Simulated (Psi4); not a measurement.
**CH2N2 (methanediimine) at OMP2/def2-TZVP (density fitting for correlation)**

Aim: the energy change on altering one bond length of CH2N2 (methanediimine) at OMP2/def2-TZVP (density fitting for correlation), from 2 runs. 

The calculation is run with Psi4 1.11.

1 further run of the same task is left out (it didn't finish).

## (1) Starting point

The species is CH2N2 (5 atoms), meant as a singlet with charge 0. SMILES: `N=C=N`. The coordinates come from a PBE0-D4/def2-TZVP relaxation.

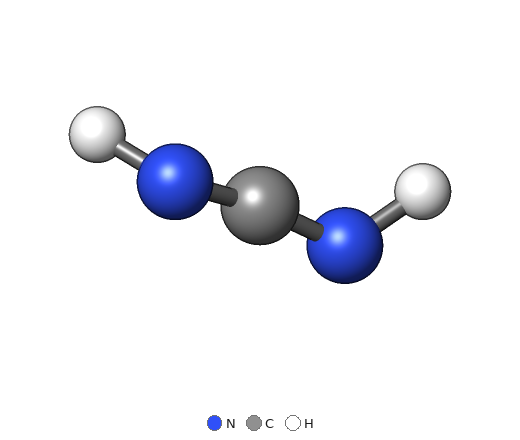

The structure, seen from a chosen angle (nitrogen blue, carbon grey, hydrogen white).

## (2) The energy at OMP2/def2-TZVP (density fitting for correlation)

Contents of ch2n2.dat:

```
memory 1600 mb

molecule {
  0 1
  N     -2.31115395    -0.37246502    -0.06612152
  C     -0.01528788    -0.26384356    -0.14297668
  N      2.26260688    -0.46464586    -0.38733716
  H     -3.34092240     1.17644900    -0.49537281
  H      3.40477625    -0.07547566     1.09180817
  units au
  symmetry c1
  no_reorient
  no_com
}

set basis def2-TZVP
set puream true
set e_convergence 1e-09
set d_convergence 1e-08
set scf_type pk
set num_frozen_docc 3

energy_value, wavefunction = energy("omp2", return_wfn=True)
```

The run is started by

```console
$ psi4 ch2n2.dat ch2n2.out -n 1
```

ch2n2.out, cut to the lines that bear on the results:

```text
[...]
  Running in c1 symmetry.
[...]
  Nuclear repulsion =   60.379960346699470
[...]
  Multiplicity = 1
[...]
  Nalpha       = 11
  Nbeta        = 11
[...]
    Number of basis functions: 105
[...]
   @RHF iter   1:  -147.86714377427421   -7.39359e-01   4.46314e-03 DIIS/ADIIS
[...]
   @RHF iter  12:  -147.96208658549972   -9.80549e-12   8.11890e-09 DIIS
[...]
    Orbital Energies [Eh]
    ---------------------
    Doubly Occupied:
       1A    -15.576669     2A    -15.576628     3A    -11.362867
       4A     -1.289501     5A     -1.204886     6A     -0.799805
       7A     -0.741582     8A     -0.587590     9A     -0.579363
      10A     -0.427037    11A     -0.425865
[...]
  @RHF Final Energy:  -147.96208658549972
   => Energetics <=
    Nuclear Repulsion Energy =             60.3799603466994697
    One-Electron Energy =                -319.5405116369051939
    Two-Electron Energy =                 111.1984647047059980
    Total Energy =                       -147.9620865854997191
[...]
 Multipole Moments:
 ------------------------------------------------------------------------------------
     Multipole            Electronic (a.u.)      Nuclear  (a.u.)        Total (a.u.)
 ------------------------------------------------------------------------------------
 L = 1.  Multiply by 2.5417464519 to convert [e a0] to [Debye]
 Dipole X            :          0.4130866           -0.3677029            0.0453837
 Dipole Y            :          7.1259332           -6.3418642            0.7840690
 Dipole Z            :          3.8603124           -3.4356355            0.4246769
 Magnitude           :                                                    0.8928462
[...]
	Warning: cc_lambda option is changed to TRUE
	For this residual convergence, default PCG convergence is:     1.00e-07
[...]
	DF-MP2 Total Energy (a.u.)         :  -148.50672022436575
[...]
	DF-MP2 Total Energy (a.u.)         :  -148.51853695979943
[...]
	DF-OMP2 Total Energy (a.u.)        :  -148.51853695980284
[...]
```

Wall time 18 s (1 thread of Intel Xeon at 2.70GHz, shared host); peak memory 0.42 GiB.

## (3) The distorted shape, same level

Contents of ch2n2.inp:

```
memory 1600 MB

molecule geom {
  N     -0.787089    -0.852786     0.146720
  C      0.427831    -0.795306     0.106050
  N      1.633241    -0.901566    -0.023260
  H     -1.767940     0.622550    -0.262140
  H      2.237651    -0.695626     0.759470
  symmetry c1
}

set {
  basis def2-TZVP
  puream true
  e_convergence 1e-09
  d_convergence 1e-08
  scf_type pk
  num_frozen_docc 3
}

result = energy('omp2')
```

The run is started by

```console
$ psi4 -n 1 ch2n2.inp ch2n2.out
```

ch2n2.out, cut to the lines that bear on the results:

```text
[...]
  Running in c1 symmetry.
[...]
  Nuclear repulsion =   58.078420079110721
[...]
  Multiplicity = 1
[...]
  Nalpha       = 11
  Nbeta        = 11
[...]
    Number of basis functions: 105
[...]
   @RHF iter   1:  -147.63734580570971   -8.54936e-01   4.87039e-03 ADIIS/DIIS
[...]
   @RHF iter  14:  -147.80012568583808   -4.76064e-11   9.18630e-09 DIIS
[...]
    Orbital Energies [Eh]
    ---------------------
    Doubly Occupied:
       1A    -15.615493     2A    -15.588448     3A    -11.352392
       4A     -1.283431     5A     -1.185225     6A     -0.779872
       7A     -0.612522     8A     -0.582643     9A     -0.566270
      10A     -0.426383    11A     -0.386770
[...]
  @RHF Final Energy:  -147.80012568583808
   => Energetics <=
    Nuclear Repulsion Energy =             58.0784200791107210
    One-Electron Energy =                -314.9981956768473310
    Two-Electron Energy =                 109.1196499118985059
    Total Energy =                       -147.8001256858380827
[...]
 Multipole Moments:
 ------------------------------------------------------------------------------------
     Multipole            Electronic (a.u.)      Nuclear  (a.u.)        Total (a.u.)
 ------------------------------------------------------------------------------------
 L = 1.  Multiply by 2.5417464519 to convert [e a0] to [Debye]
 Dipole X            :          0.4406886           -0.3385649            0.1021237
 Dipole Y            :         -0.5938568            1.4570776            0.8632209
 Dipole Z            :          0.0867653            0.3100756            0.3968408
 Magnitude           :                                                    0.9555429
[...]
	Warning: cc_lambda option is changed to TRUE
	For this residual convergence, default PCG convergence is:     1.00e-07
[...]
	DF-MP2 Total Energy (a.u.)         :  -148.36903762140412
[...]
	DF-MP2 Total Energy (a.u.)         :  -148.38501599029817
[...]
	DF-OMP2 Total Energy (a.u.)        :  -148.38501599031247
[...]
```

Run time: 23 s. Hardware: 1 thread of Intel Xeon at 2.70GHz, shared host; peak memory 0.42 GiB.

## (4) Summary of results

At OMP2/def2-TZVP (density fitting for correlation), 3 core orbitals frozen:

| quantity | value |
| --- | --- |
| first shape: total energy | -148.51854 Eh |
| first shape: HOMO energy (Hartree–Fock orbitals) | -11.59 eV |
| first shape: LUMO energy (Hartree–Fock orbitals) | 3.41 eV |
| first shape: HOMO–LUMO gap (Hartree–Fock orbitals) | 15.00 eV |
| first shape: correlation energy (3 core orbitals frozen) | -556.5 mEh |
| distorted shape: total energy | -148.38502 Eh |
| distorted shape: HOMO energy (Hartree–Fock orbitals) | -10.52 eV |
| distorted shape: LUMO energy (Hartree–Fock orbitals) | -0.61 eV |
| distorted shape: HOMO–LUMO gap (Hartree–Fock orbitals) | 9.92 eV |
| distorted shape: correlation energy (3 core orbitals frozen) | -584.9 mEh |
| energy change with the N1–H4 bond stretched from 1.010 to 1.818 Å | 3.633 eV |

What this shows: One bond (distorted shape) is far stretched, which a spin-restricted single reference describes badly; perturbation theory on it can break down and give far too much correlation. With the N1–H4 bond stretched from 1.010 to 1.818 Å the energy rises by 3.63 eV (351 kJ/mol). The first shape isn't relaxed at this level, so the change isn't measured from a minimum. A restricted reference can't describe the breaking bond well at this length.
